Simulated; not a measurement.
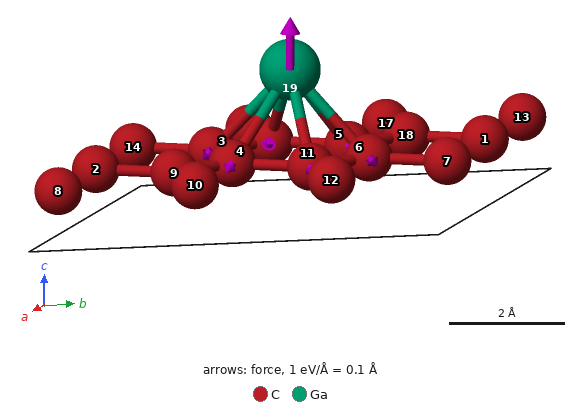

Starting geometry of a slab of composition GaC₁₈ with the computed forces as purple arrows. A ball-and-stick model of the cell of the calculation, outlined in the plane, without the vacuum (origin shifted), seen slightly off an axis.

It is Ga on graphene monolayer, set down by a guess. The run was meant to prepare an end point of a later path (adatom hop) calculation, from a guessed geometry; whether the relaxed structure still is that end point isn't judged here.

Computed with an electronic-structure code, DFT PBEsol, scalar-relativistic, plane waves, PAW. Set-up: plane-wave cutoff 420 eV; k-point mesh 2 × 2 × 1; occupations gaussian; smearing width 0.05 eV; collinear spin; atoms relaxed in a fixed cell; force threshold 0.03 eV/Å; at most 60 steps.

**Is this structure relaxed? If not, where do the atoms go?**

It isn't relaxed: the largest force vector, on the Ga atom, is 9.41 eV/Å. The atoms end up moving mostly along the starting forces (cosine between the two patterns 0.89). The largest move relative to the structure's centre is that of the Ga atom, 0.59 Å along the normal (+c). By element the largest moves are Ga 0.59 Å, C 0.03 Å. The lattice vectors keep their values. Some distances before and after: C–Ga 2.035 → 2.553 Å, C–Ga 2.072 → 2.557 Å, C–C 1.424 → 1.432 Å. The energy falls by 2.378 eV per cell of the calculation in 5 accepted moves (6 points after the start). The largest force component goes from 9.4 to 0.0032 eV/Å. 1 step only repeated the SCF at the same geometry. The program noted that the starting moments weren't kept. Cost: 54 s on 2 threads of Arm Neoverse V2, with other jobs on the host, peak memory 0.95 GiB.

Limits of the set-up: the k-point mesh may be coarse for a cell with partly filled bands; the periodic images lie only 7.4 Å apart, so the values are limited by the cell's size.
